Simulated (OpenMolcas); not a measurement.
**Single-point calculation of WBr3O (part 1 of 2)**

The run: single-point calculation of WBr3O, multiplicity 2. Method and program: CASPT2/ANO-RCC-VDZ, DKH2 (OpenMolcas 26.06).

The geometry comes from this level: GFN2-xTB.

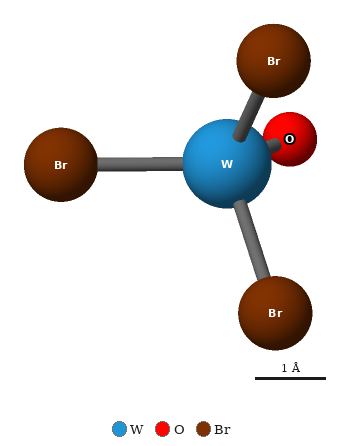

Fig. 1: The structure (ball-and-stick view, seen at a tilt). Sticks mark near contacts.

**Input file**
```
* Br3OW CASPT2

&GATEWAY
 COORD=coord.xyz
 BASIS=ANO-RCC-VDZ
 GROUP=NoSym
 RICD

&SEWARD

&RASSCF
 FILEORB=$CurrDir/step2.RasOrb
 SPIN=2
 NACTEL=1 0 0
 INACTIVE=93
 RAS2=5
 ORBLISTING=Nothing
 ORBAPPEAR=Compact

&CASPT2
 IMAGINARY=0.2
```

**File coord.xyz**
```
5

W      0.099350    -0.003360     0.258190
O     -0.100590    -0.015480     1.908810
Br     2.233710     0.011630    -0.789730
Br    -1.119260     1.868540    -0.673200
Br    -1.113220    -1.861330    -0.704060
```

Run as:
```bash
export MOLCAS_MEM=1860
pymolcas step7.inp > step7.log
```

**Output**
```
--- Start Module: gateway ---

                                              &GATEWAY

                       available to each process: 1.9 GB of memory, 1 thread

++    Symmetry information:
      ---------------------

                    Character Table for C1

                             E
                    a        1  x, y, xy, Rz, z, xz, Ry, yz, Rx, I
--

++    Basis set information:
      ----------------------

      Basis set label: W.ANO-RCC...7S6P4D2F.

      Electronic valence basis set:
      ------------------
      Associated Effective Charge  74.000000 au
      Associated Actual Charge     74.000000 au
      Nuclear Model: Point charge

      Shell  nPrim  nBasis  Cartesian Spherical Contaminant
         s      24       7        X
         p      21       6        X
         d      15       4                 X
         f      11       2                 X

      Basis set label: O.ANO-RCC...3S2P.

      Electronic valence basis set:
      ------------------
      Associated Effective Charge   8.000000 au
      Associated Actual Charge      8.000000 au
      Nuclear Model: Point charge

      Shell  nPrim  nBasis  Cartesian Spherical Contaminant
         s      14       3        X
         p       9       2        X

      Basis set label: BR.ANO-RCC...5S4P1D.

      Electronic valence basis set:
      ------------------
      Associated Effective Charge  35.000000 au
      Associated Actual Charge     35.000000 au
      Nuclear Model: Point charge

      Shell  nPrim  nBasis  Cartesian Spherical Contaminant
         s      20       5        X
         p      17       4        X
         d      11       1                 X
--

++    Molecular structure info:
      -------------------------

                    ************************************************
                    **** Cartesian Coordinates / bohr, angstrom ****
                    ************************************************

     Center  Label                x              y              z                     x              y              z
        1      W1               0.187744      -0.006349       0.487908              0.099350      -0.003360       0.258190
        2      O2              -0.190088      -0.029253       3.607128             -0.100590      -0.015480       1.908810
        3      BR3              4.221100       0.021978      -1.492373              2.233710       0.011630      -0.789730
        4      BR4             -2.115095       3.531029      -1.272164             -1.119260       1.868540      -0.673200
        5      BR5             -2.103681      -3.517404      -1.330481             -1.113220      -1.861330      -0.704060

                    ***************************************
                    *    InterNuclear Distances / bohr    *
                    ***************************************

               1 W1            2 O2            3 BR3           4 BR4           5 BR5
    1 W1       0.000000
    2 O2       3.142103        0.000000
    3 BR3      4.493359        6.742857        0.000000
    4 BR4      4.573179        6.339460        7.246330        0.000000
    5 BR5      4.569975        6.341058        7.249571        7.048683        0.000000

                    *******************************************
                    *    InterNuclear Distances / angstrom    *
                    *******************************************

               1 W1            2 O2            3 BR3           4 BR4           5 BR5
    1 W1       0.000000
    2 O2       1.662729        0.000000
    3 BR3      2.377783        3.568166        0.000000
    4 BR4      2.420022        3.354698        3.834593        0.000000
    5 BR5      2.418327        3.355543        3.836308        3.730003        0.000000
--

            Nuclear Potential Energy           2539.57114585 au

--- Stop Module: gateway /rc=_RC_ALL_IS_WELL_ ---
--- Module gateway spent 19 seconds ---

--- Start Module: seward ---

                                              &SEWARD

                       available to each process: 1.9 GB of memory, 1 thread

               SEWARD will generate:
                  Multipole Moment integrals up to order  2
                  Kinetic Energy integrals
                  Nuclear Attraction integrals (point charge)
                  One-Electron Hamiltonian integrals
                  Velocity integrals
                  Relativistic Douglas-Kroll-Hess integrals:
                    - Parametrization         : EXP
                    - DKH order of Hamiltonian: 2
                    - DKH order of Properties : 0
                         - multipole moment operators
                         - electric potential operators
                         - contact operators
                  Orbital angular momentum around (  0.0725   0.0027  -0.4024 )
                  Velocity quadrupole around (  0.0725   0.0027  -0.4024 )
                  Atomic mean-field integrals
                  RI decomposed two-electron repulsion integrals stored Cholesky style
                   - acCD auxiliary basis
                   - CD Threshold:   1.00E-04

                   Integrals are discarded if absolute value <: 1.00E-14
                   Integral cutoff threshold is set to       <: 1.00E-16

            Nuclear Potential Energy           2539.57114585 au

      Basis set specifications :
      Symmetry species         a
      Basis functions          134

--- Stop Module: seward /rc=_RC_ALL_IS_WELL_ ---
--- Module seward spent 11 seconds ---

--- Start Module: rasscf ---

                                              &RASSCF

                       available to each process: 1.9 GB of memory, 1 thread

      Header of the ONEINT file:
      --------------------------

      OrdInt status: non-squared

      Cartesian coordinates in angstrom:
      -----------------------------------------------------
      No.  Label        X            Y            Z
      -----------------------------------------------------
       1   W1         0.09935000  -0.00336000   0.25819000
       2   O2        -0.10059000  -0.01548000   1.90881000
       3   BR3        2.23371000   0.01163000  -0.78973000
       4   BR4       -1.11926000   1.86854000  -0.67320000
       5   BR5       -1.11322000  -1.86133000  -0.70406000
      -----------------------------------------------------
      Nuclear repulsion energy = 2539.57114585

++    Wave function specifications:
      -----------------------------

      Number of closed shell electrons         186
      Number of electrons in active shells       1
      Max number of holes in RAS1 space          0
      Max nr of electrons in RAS3 space          0
      Number of inactive orbitals               93
      Number of active orbitals                  5
      Number of secondary orbitals              36
      Spin quantum number                      0.5
      State symmetry                             1
--

++    Orbital specifications:
      -----------------------

      Symmetry species                           1
                                                 a
      Frozen orbitals                            0
      Inactive orbitals                         93
      Active orbitals                            5
      RAS1 orbitals                              0
      RAS2 orbitals                              5
      RAS3 orbitals                              0
      Secondary orbitals                        36
      Deleted orbitals                           0
      Number of basis functions                134
--

++    CI expansion specifications:
      ----------------------------

      Number of CSFs                             5
      Number of determinants                     5
      Number of root(s) required                 1
      Root chosen for geometry opt.              1
      CI root used                               1

      highest root included in the CI            1
      max. size of the explicit Hamiltonian      5
--

++    Optimization specifications:
      ----------------------------

      RASSCF algorithm: LK RI/DF
      Maximum number of macro iterations       200
      Maximum number of SX iterations          100
      Threshold for RASSCF energy            1.000E-08
      Threshold for max MO rotation          1.000E-01
      Threshold for max BLB element          1.000E-04
      Level shift parameter                  5.000E-01
      Make Quasi-Newton update
--

      The MO-coefficients are taken from the file:
      step2.RasOrb
      Title: RASSCF average (pseudo-natural) orbitals

      Total molecular charge    0.00

      ************************************************************************************************************************
      *                                            Wave function control section                                             *
      ************************************************************************************************************************

                                         RASSCF iterations: Energy and convergence statistics
                                         ----------------------------------------------------

          iter iter root      energy       change     param      element    value   shift minimum  type update hh:mm:ss
 Nr of preliminary CI iterations:   1
      Total energies have been shifted. Add               -24000.00 au
        1   1   10    1   -15.40817858    0.00E+00  -2.00E-02   84  97 1 -3.59E-02*  0.22   0.00    SX    NO    0:00:02
        2   1   14    1   -15.41030734   -2.13E-03*  4.36E-02   78 124 1 -3.10E-02*  0.23   0.00    SX    NO    0:00:01
        3   1   18    1   -15.41059244   -2.85E-04*  2.55E-02   84  97 1 -3.10E-02*  0.22   0.00    SX    NO    0:00:01
        4   1   25    1   -15.41058174    1.07E-05* -3.54E-02   84  97 1  3.16E-02*  0.23   0.00    SX    NO    0:00:01
        5   1   22    1   -15.41043898    1.43E-04*  2.18E-02   84  97 1 -3.17E-02*  0.22   0.49    SX   YES    0:00:01
        6   1   12    1   -15.41227719   -1.84E-03*  1.26E-02   76 130 1  1.14E-02*  0.22   0.76    QN   YES    0:00:00
        7   1   17    1   -15.41247840   -2.01E-04*  1.38E-03   82  96 1  1.12E-03*  0.22   1.05    QN   YES    0:00:00
        8   1   16    1   -15.41248626   -7.86E-06* -1.61E-03   83  98 1 -7.21E-04*  0.22   1.13    QN   YES    0:00:01
        9   1   14    1   -15.41249103   -4.77E-06*  8.66E-04   83  98 1 -4.48E-04*  0.22   1.38    QN   YES    0:00:01
       10   1   12    1   -15.41249204   -1.01E-06*  6.64E-05   83 114 1  1.15E-04*  0.22   1.10    QN   YES    0:00:01
       11   1   11    1   -15.41249209   -4.84E-08*  9.95E-05   84  97 1  4.87E-05   0.22   2.50    LS   YES    0:00:01
       12   1   12    1   -15.41249207    1.62E-08*  4.51E-05   83 114 1 -1.17E-04*  0.22   0.35    LS   YES    0:00:01
       13   1   11    1   -15.41249210   -3.01E-08* -5.44E-05   78 124 1 -6.74E-05   0.22   1.06    QN   YES    0:00:01
       14   1   10    1   -15.41249213   -2.49E-08*  5.20E-05   83 119 1  3.17E-05   0.22   1.21    QN   YES    0:00:01
       15   1    8    1   -15.41249212    7.38E-09   1.01E-05   83  98 1 -1.61E-05   0.22   0.15    QN   YES    0:00:01
      Convergence after 15 iterations
       16   1    8    1   -15.41249212   -1.40E-09   1.01E-05   83  98 1 -8.65E-06   0.22   0.15    QN   YES    0:00:01

      ************************************************************************************************************************
                                                      Wave function printout:
                       occupation of active orbitals, and spin coupling of open shells (u,d: Spin up or down)
      ************************************************************************************************************************

      Note: transformation to natural orbitals
      has been made, which may change the order of the CSFs.

      printout of CI-coefficients larger than  0.05 for root  1
      energy=  -24015.412492
      conf/sym  11111     Coeff  Weight
             1  u0000   1.00000 1.00000

      Natural orbitals and occupation numbers for root  1
      sym 1:   1.000000   0.000000   0.000000   0.000000   0.000000

      ************************************************************************************************************************
      *                                                    Final results                                                     *
      ************************************************************************************************************************

++    Final optimization conditions:
      ------------------------------

      Average CI energy                          -24015.41249212
      RASSCF energy for state  1                 -24015.41249212
      Super-CI energy                                -0.00000000
      RASSCF energy change                           -0.00000000
      Max change in MO coefficients               1.657E-05
      Max non-diagonal density matrix element     1.010E-05
      Maximum BLB matrix element                 -8.652E-06
      (orbital pair  83,  98 in symmetry   1)
      Norm of electronic gradient            2.447E-05
--

      Final state energy(ies):
      ------------------------

::    RASSCF root number  1 Total energy: -24015.41249212
      Von Neumann Entropy (Root   1) =  0.50000

      Mulliken population analysis for root number:  1
      -----------------------------------------------

++    Molecular charges:
      ------------------

      Mulliken charges per centre
      ---------------------------

                W1      O2      BR3     BR4     BR5
      Total   73.4840  8.4611 35.0101 35.0229 35.0219

      N-E      0.5160 -0.4611 -0.0101 -0.0229 -0.0219

      Total electronic charge=  187.000000

      Total            charge=   -0.000000
--

      Expectation values of various properties for root number:  1
      -----------------------------------------------------------

++    Molecular properties:
      ---------------------
```

Run time: the OpenMolcas run behind this (5 atoms in its input) took 58 s of wall time on one thread of Arm Neoverse V2. The host was shared with other jobs, which can slow a run.
